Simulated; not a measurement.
**Run report: CH₁₃FO₃Si₄, saddle-point search (part 2 of 2)**

Continued. System: CH₁₃FO₃Si₄. Method: RKS PBE-D4/def2-SVP.

Geometry of the input (Å):
```
Si -0.0290  0.2114  0.4462
O  1.0670  -0.6689  -0.6235
Si 2.6799  -1.2991  -0.5923
O  -0.2098  1.7545  0.1629
Si -0.9940  2.6522  -1.0681
O  -1.2512  -0.7279  0.9755
Si -2.7083  -1.3976  0.3588
C  1.0783  0.2634  1.9591
H  0.2656  -0.7948  -1.4259
F  -0.8422  -0.1254  -1.3643
H  2.9144  -2.4292  0.4214
H  3.0608  -1.8784  -1.9145
H  3.6138  -0.3184  -0.3352
H  -0.2205  2.4653  -2.3711
H  -2.3813  2.2442  -1.2215
H  -0.8544  4.0735  -0.6089
H  -3.4651  -0.3057  -0.2908
H  -3.4632  -1.9077  1.4756
H  -2.2873  -2.5439  -0.5338
H  2.0171  0.6603  1.6766
H  1.3520  -0.8052  2.1808
H  0.5274  0.7035  2.6991
```

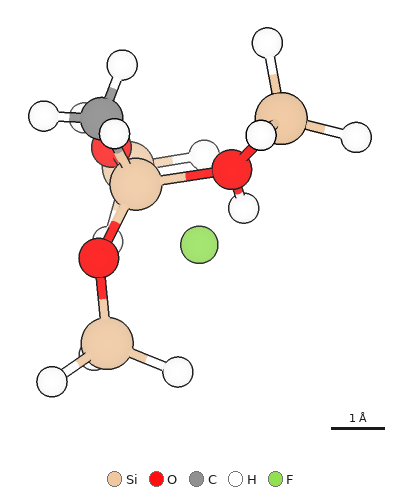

Fig. 1: The geometry at step 8 of the log (ball-and-stick view, seen at a tilt).

**Trajectory as extended XYZ, continued**
```
22
Properties=species:S:1:pos:R:3:forces:R:3 step=2 energy=-41578.65993
Si   -0.0253    0.1750    0.4272    0.0578  -0.7885   1.2589
O     1.1576   -0.7215   -0.6194   -0.7438  -0.0196  -1.1267
Si    2.7649   -1.3365   -0.5836   -0.5883  -1.2379  -0.1984
O    -0.2156    1.7581    0.1393   -0.2917   1.5776  -0.6146
Si   -0.9835    2.6560   -1.0852    0.5714  -0.1174   0.0405
O    -1.2624   -0.7495    1.0176   -0.7772  -0.4552   0.0967
Si   -2.7031   -1.3959    0.3771    0.8454   0.2405  -0.3746
C     1.1159    0.1889    1.9074    0.1057  -0.4369  -0.2749
H     0.3382   -0.6506   -1.3893   -0.0499  -0.0528  -0.0604
F    -0.9105   -0.1341   -1.3990    1.1318  -0.3601  -0.0197
H     2.8742   -2.4436    0.4502   -0.1120   0.2986  -0.2103
H     3.0219   -1.8938   -1.9570   -0.0798   0.0485   0.0792
H     3.6794   -0.2651   -0.3006    0.6954   0.9249   0.2745
H    -0.2396    2.4953   -2.3908   -0.0980   0.0424   0.1006
H    -2.4072    2.2821   -1.2307   -0.3579  -0.0677  -0.0447
H    -0.8827    4.0932   -0.6573   -0.0128  -0.0114   0.0103
H    -3.5185   -0.3463   -0.3050   -0.0976   0.0520  -0.0817
H    -3.4784   -1.9306    1.5112   -0.2198  -0.1793   0.4336
H    -2.3702   -2.5345   -0.5565   -0.1029   0.0734   0.0345
H     2.0433    0.7650    1.6872    0.0299  -0.3472   0.2026
H     1.2704   -0.8710    2.2373    0.3690   0.4257  -0.0885
H     0.6009    0.6856    2.7260   -0.2746   0.3904   0.5633
22
Properties=species:S:1:pos:R:3:forces:R:3 step=4 energy=-41578.89167
Si   -0.0311    0.1654    0.4526    0.0077  -0.2727   0.2474
O     1.1521   -0.7346   -0.6518    0.1709  -0.0979  -0.1754
Si    2.7611   -1.3457   -0.6021   -0.2223  -0.2184  -0.0985
O    -0.2251    1.7779    0.1359   -0.0800   0.3798  -0.1311
Si   -0.9801    2.6599   -1.0957    0.0921  -0.0291   0.0364
O    -1.2887   -0.7563    1.0454   -0.1569  -0.0234  -0.1284
Si   -2.7059   -1.3940    0.3763    0.1072   0.0206  -0.0764
C     1.1122    0.1789    1.9274    0.1735   0.1989   0.2646
H     0.3730   -0.6666   -1.4298   -0.1990   0.0678   0.0318
F    -0.8223   -0.1532   -1.3964    0.0154  -0.0866  -0.1331
H     2.8341   -2.4257    0.4401    0.0075   0.0762  -0.0616
H     3.0054   -1.8993   -1.9778    0.0141   0.0283   0.0888
H     3.6879   -0.2260   -0.2920    0.1306   0.1324   0.0419
H    -0.2506    2.5037   -2.4002   -0.0070  -0.0060  -0.0076
H    -2.4253    2.2974   -1.2471   -0.0504  -0.0392  -0.0145
H    -0.8918    4.1029   -0.6810    0.0088  -0.0211   0.0172
H    -3.5423   -0.3552   -0.3146    0.0302   0.0206   0.0048
H    -3.4896   -1.9451    1.5298   -0.0180  -0.0183   0.0578
H    -2.4056   -2.5253   -0.5704    0.0146   0.0284   0.0159
H     2.0679    0.7194    1.7325   -0.1721  -0.0765   0.0389
H     1.3391   -0.8541    2.2621    0.0087   0.0290   0.0502
H     0.5954    0.7018    2.7631    0.1243  -0.0928  -0.0690
22
Properties=species:S:1:pos:R:3:forces:R:3 step=5 energy=-41578.89540
Si   -0.0339    0.1626    0.4568   -0.1815  -0.0595   0.0442
O     1.1603   -0.7401   -0.6577    0.0278  -0.0541  -0.1768
Si    2.7681   -1.3515   -0.6096   -0.0478   0.0073  -0.0467
O    -0.2293    1.7859    0.1383    0.0112   0.0762  -0.0116
Si   -0.9812    2.6626   -1.0958   -0.0112  -0.0365   0.0218
O    -1.3016   -0.7542    1.0451    0.0380   0.0404  -0.0551
Si   -2.7141   -1.3928    0.3755    0.0000   0.0161  -0.0249
C     1.1107    0.1802    1.9313    0.0630   0.0539   0.1736
H     0.3848   -0.6786   -1.4334   -0.1390   0.0937   0.1312
F    -0.8258   -0.1517   -1.3816    0.0844  -0.0996  -0.1071
H     2.8411   -2.4244    0.4327    0.0062   0.0102  -0.0053
H     3.0241   -1.9051   -1.9803    0.0001   0.0162   0.0437
H     3.7022   -0.2236   -0.2932   -0.0080  -0.0213  -0.0066
H    -0.2556    2.5027   -2.4008    0.0120  -0.0072  -0.0245
H    -2.4304    2.2996   -1.2507    0.0142  -0.0168  -0.0024
H    -0.8922    4.1066   -0.6846    0.0065  -0.0191   0.0123
H    -3.5493   -0.3487   -0.3106    0.0245  -0.0025   0.0082
H    -3.4990   -1.9509    1.5324    0.0259   0.0149  -0.0200
H    -2.4109   -2.5191   -0.5734    0.0124   0.0038  -0.0033
H     2.0595    0.7170    1.7301   -0.0047   0.0370   0.0076
H     1.3437   -0.8489    2.2683    0.0077  -0.0342   0.0463
H     0.5984    0.6986    2.7676    0.0580  -0.0190  -0.0045
22
Properties=species:S:1:pos:R:3:forces:R:3 step=6 energy=-41578.89516
Si   -0.0416    0.1617    0.4588   -0.1747   0.0572  -0.0039
O     1.1673   -0.7435   -0.6623    0.0119  -0.0224  -0.0569
Si    2.7739   -1.3552   -0.6171    0.0157   0.0692  -0.0050
O    -0.2310    1.7924    0.1449    0.0290  -0.0836   0.0119
Si   -0.9823    2.6616   -1.0936   -0.0216  -0.0186  -0.0047
O    -1.3119   -0.7512    1.0475    0.0888   0.0478  -0.0112
Si   -2.7210   -1.3896    0.3738   -0.0226   0.0011  -0.0072
C     1.1075    0.1814    1.9336    0.0442  -0.0413   0.0424
H     0.3929   -0.6847   -1.4232   -0.1047   0.0537   0.0174
F    -0.8273   -0.1543   -1.3692    0.0686  -0.0533  -0.0485
H     2.8504   -2.4252    0.4257   -0.0043  -0.0123   0.0139
H     3.0418   -1.9091   -1.9829   -0.0184   0.0035  -0.0001
H     3.7106   -0.2267   -0.2986   -0.0432  -0.0436  -0.0142
H    -0.2577    2.4971   -2.3997    0.0102  -0.0053  -0.0106
H    -2.4316    2.2971   -1.2510    0.0231  -0.0101   0.0047
H    -0.8915    4.1063   -0.6853   -0.0019  -0.0136   0.0032
H    -3.5550   -0.3415   -0.3060    0.0123  -0.0025  -0.0042
H    -3.5052   -1.9540    1.5289    0.0254   0.0175  -0.0307
H    -2.4125   -2.5114   -0.5777    0.0053  -0.0021  -0.0129
H     2.0499    0.7229    1.7229    0.0422   0.0422   0.0083
H     1.3453   -0.8479    2.2693    0.0099  -0.0016   0.0414
H     0.5987    0.7000    2.7677    0.0049   0.0184   0.0669
22
Properties=species:S:1:pos:R:3:forces:R:3 step=8 energy=-41578.89475
Si   -0.0618    0.1622    0.4648    0.0405   0.0651  -0.0310
O     1.1754   -0.7484   -0.6672   -0.0421   0.0283   0.0652
Si    2.7809   -1.3577   -0.6280    0.0006   0.0057   0.0021
O    -0.2332    1.7963    0.1568    0.0115  -0.0578   0.0170
Si   -0.9833    2.6522   -1.0919   -0.0039  -0.0105  -0.0149
O    -1.3269   -0.7460    1.0628    0.0086  -0.0109   0.0286
Si   -2.7290   -1.3813    0.3676    0.0037   0.0006  -0.0164
C     1.1051    0.1826    1.9374    0.0173   0.0007   0.0039
H     0.4152   -0.6924   -1.4149   -0.0019  -0.0148  -0.0442
F    -0.8326   -0.1514   -1.3360   -0.0107   0.0057   0.0017
H     2.8591   -2.4283    0.4154   -0.0007  -0.0012   0.0011
H     3.0456   -1.9110   -1.9941   -0.0092  -0.0016  -0.0090
H     3.7125   -0.2295   -0.3106   -0.0010  -0.0013  -0.0026
H    -0.2547    2.4776   -2.3961    0.0011  -0.0004   0.0078
H    -2.4295    2.2799   -1.2485    0.0019  -0.0033  -0.0020
H    -0.8970    4.0996   -0.6950   -0.0033  -0.0014  -0.0013
H    -3.5589   -0.3275   -0.3067    0.0020   0.0046  -0.0043
H    -3.5153   -1.9590    1.5111   -0.0071  -0.0019  -0.0057
H    -2.4110   -2.4905   -0.5962    0.0048  -0.0002  -0.0001
H     2.0410    0.7348    1.7197    0.0160   0.0256  -0.0211
H     1.3635   -0.8406    2.2781   -0.0292   0.0015   0.0197
H     0.6048    0.7046    2.7776    0.0012  -0.0324   0.0055
22
Properties=species:S:1:pos:R:3:forces:R:3 step=9 energy=-41578.89550
Si   -0.0620    0.1637    0.4656    0.0489   0.0180  -0.0111
O     1.1732   -0.7481   -0.6655   -0.0396   0.0211   0.0347
Si    2.7790   -1.3571   -0.6279   -0.0022  -0.0178  -0.0018
O    -0.2325    1.7960    0.1578    0.0023  -0.0074   0.0050
Si   -0.9832    2.6505   -1.0920    0.0029  -0.0106  -0.0102
O    -1.3253   -0.7458    1.0653   -0.0148  -0.0180   0.0211
Si   -2.7269   -1.3804    0.3668    0.0156   0.0064  -0.0183
C     1.1067    0.1835    1.9376    0.0030  -0.0008  -0.0008
H     0.4161   -0.6936   -1.4159    0.0047  -0.0077  -0.0123
F    -0.8342   -0.1496   -1.3337   -0.0150   0.0041  -0.0045
H     2.8582   -2.4284    0.4152   -0.0008   0.0048  -0.0043
H     3.0407   -1.9102   -1.9951   -0.0085   0.0012  -0.0017
H     3.7108   -0.2298   -0.3118    0.0071   0.0098   0.0001
H    -0.2532    2.4756   -2.3952    0.0010  -0.0003   0.0058
H    -2.4288    2.2771   -1.2488   -0.0026  -0.0041  -0.0024
H    -0.8981    4.0981   -0.6959   -0.0032  -0.0001  -0.0010
H    -3.5559   -0.3261   -0.3079    0.0032   0.0038  -0.0032
H    -3.5154   -1.9590    1.5078   -0.0090  -0.0042   0.0010
H    -2.4075   -2.4892   -0.5972    0.0047   0.0016   0.0012
H     2.0416    0.7377    1.7174    0.0022   0.0048   0.0022
H     1.3614   -0.8400    2.2804   -0.0045   0.0012  -0.0002
H     0.6051    0.7013    2.7794    0.0046  -0.0058   0.0008
22
Properties=species:S:1:pos:R:3:forces:R:3 step=10 energy=-41578.89665
Si   -0.0623    0.1687    0.4711   -0.0267  -0.0096   0.0287
O     1.1633   -0.7488   -0.6583    0.0076  -0.0054  -0.0072
Si    2.7709   -1.3588   -0.6290    0.0049   0.0080  -0.0064
O    -0.2317    1.8008    0.1642   -0.0008   0.0125   0.0032
Si   -0.9841    2.6442   -1.0932   -0.0056  -0.0022   0.0002
O    -1.3214   -0.7465    1.0770    0.0094   0.0116   0.0013
Si   -2.7165   -1.3769    0.3605   -0.0046   0.0010  -0.0032
C     1.1115    0.1860    1.9398   -0.0035   0.0013   0.0025
H     0.4179   -0.6993   -1.4114   -0.0078   0.0011  -0.0042
F    -0.8463   -0.1396   -1.3205    0.0107  -0.0034   0.0035
H     2.8528   -2.4295    0.4132    0.0023  -0.0032   0.0022
H     3.0190   -1.9098   -1.9994   -0.0014  -0.0014   0.0007
H     3.7036   -0.2295   -0.3184   -0.0047  -0.0080  -0.0044
H    -0.2474    2.4683   -2.3920    0.0031  -0.0024  -0.0010
H    -2.4281    2.2654   -1.2539    0.0041  -0.0014   0.0001
H    -0.9068    4.0939   -0.7023   -0.0023   0.0007  -0.0029
H    -3.5403   -0.3202   -0.3173    0.0028  -0.0014   0.0002
H    -3.5175   -1.9602    1.4917    0.0018   0.0013  -0.0077
H    -2.3884   -2.4839   -0.6027    0.0039   0.0015  -0.0009
H     2.0460    0.7423    1.7223   -0.0004  -0.0048  -0.0005
H     1.3644   -0.8391    2.2794    0.0080   0.0011  -0.0042
H     0.6112    0.6987    2.7853   -0.0010   0.0032   0.0001
22
Properties=species:S:1:pos:R:3:forces:R:3 step=12 energy=-41578.89720
Si   -0.0651    0.1731    0.4820   -0.0122  -0.0133   0.0054
O     1.1599   -0.7495   -0.6501    0.0051  -0.0020  -0.0007
Si    2.7663   -1.3625   -0.6333    0.0058   0.0052  -0.0034
O    -0.2353    1.8050    0.1737   -0.0014   0.0093   0.0003
Si   -0.9862    2.6387   -1.0919   -0.0029   0.0009   0.0018
O    -1.3255   -0.7409    1.0860    0.0069   0.0072  -0.0027
Si   -2.7123   -1.3731    0.3528   -0.0031  -0.0002   0.0018
C     1.1140    0.1899    1.9458    0.0021  -0.0001   0.0005
H     0.4160   -0.6985   -1.4028   -0.0053   0.0017  -0.0002
F    -0.8485   -0.1345   -1.3112    0.0011  -0.0002   0.0023
H     2.8555   -2.4314    0.4103    0.0012  -0.0018   0.0021
H     3.0011   -1.9168   -2.0048   -0.0006  -0.0011   0.0015
H     3.7047   -0.2351   -0.3332   -0.0040  -0.0053  -0.0029
H    -0.2420    2.4591   -2.3859    0.0017  -0.0009  -0.0013
H    -2.4280    2.2544   -1.2570    0.0028  -0.0001   0.0002
H    -0.9160    4.0907   -0.7084   -0.0008   0.0008  -0.0013
H    -3.5335   -0.3168   -0.3281    0.0015  -0.0015   0.0006
H    -3.5219   -1.9632    1.4742    0.0023   0.0010  -0.0043
H    -2.3708   -2.4761   -0.6102    0.0018   0.0003  -0.0006
H     2.0462    0.7478    1.7226   -0.0007   0.0021  -0.0007
H     1.3731   -0.8350    2.2808   -0.0020  -0.0001   0.0014
H     0.6181    0.7009    2.7950    0.0006  -0.0016   0.0001
22
Properties=species:S:1:pos:R:3:forces:R:3 step=13 energy=-41578.89735
Si   -0.0689    0.1780    0.4865    0.0020  -0.0014  -0.0022
O     1.1533   -0.7504   -0.6467   -0.0056   0.0007  -0.0024
Si    2.7587   -1.3662   -0.6362    0.0050   0.0019  -0.0005
O    -0.2371    1.8110    0.1805   -0.0002  -0.0009  -0.0007
Si   -0.9809    2.6460   -1.0885   -0.0001  -0.0004   0.0004
O    -1.3297   -0.7359    1.0887   -0.0013  -0.0006  -0.0012
Si   -2.7059   -1.3822    0.3475    0.0000  -0.0005   0.0007
C     1.1124    0.1929    1.9484   -0.0016   0.0009  -0.0010
H     0.4094   -0.6945   -1.3991    0.0028   0.0002   0.0032
F    -0.8527   -0.1249   -1.3073    0.0030  -0.0007   0.0014
H     2.8574   -2.4120    0.4303    0.0004   0.0047  -0.0048
H     2.9753   -1.9519   -1.9980   -0.0006   0.0026   0.0069
H     3.7042   -0.2352   -0.3728   -0.0061  -0.0082  -0.0024
H    -0.2310    2.4641   -2.3791   -0.0005  -0.0002   0.0003
H    -2.4227    2.2650   -1.2597    0.0004  -0.0001  -0.0001
H    -0.9092    4.0982   -0.7057   -0.0003   0.0005   0.0001
H    -3.5366   -0.3343   -0.3347    0.0012  -0.0004   0.0002
H    -3.5134   -1.9847    1.4636    0.0007   0.0007  -0.0013
H    -2.3464   -2.4791   -0.6162   -0.0003   0.0017   0.0010
H     2.0451    0.7488    1.7227    0.0013   0.0003  -0.0001
H     1.3694   -0.8324    2.2838    0.0006  -0.0017   0.0009
H     0.6192    0.7058    2.7980   -0.0005   0.0008   0.0015
```

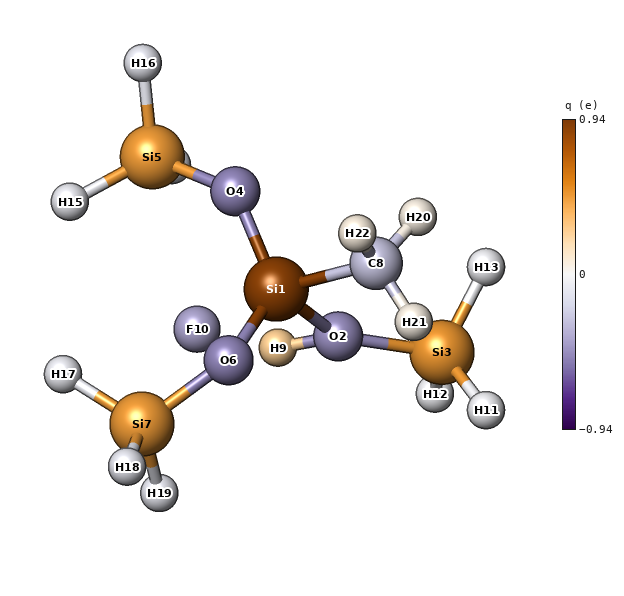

Fig. 2: Mulliken charges, as the colour of each atom (ball-and-stick view, seen at a tilt; atoms are numbered from 1 in the order of the input). By element: Si +0.47 to +0.89, O −0.50 to −0.46, C −0.28, H −0.09 to +0.26 and F −0.40 e.

Timing: the run behind this (22 atoms in its input) took 3.3 min of wall time on one NVIDIA H100 GPU, with 5 threads of AMD EPYC 7R13. Command: `dft run in.yaml --threads 5 --pin off --events-out ev --progress --plain --max-ram 66560MiB --backend cuda --devices 0, --max-vram 37GiB`. The host and GPU were shared with other jobs. The program was a development build.
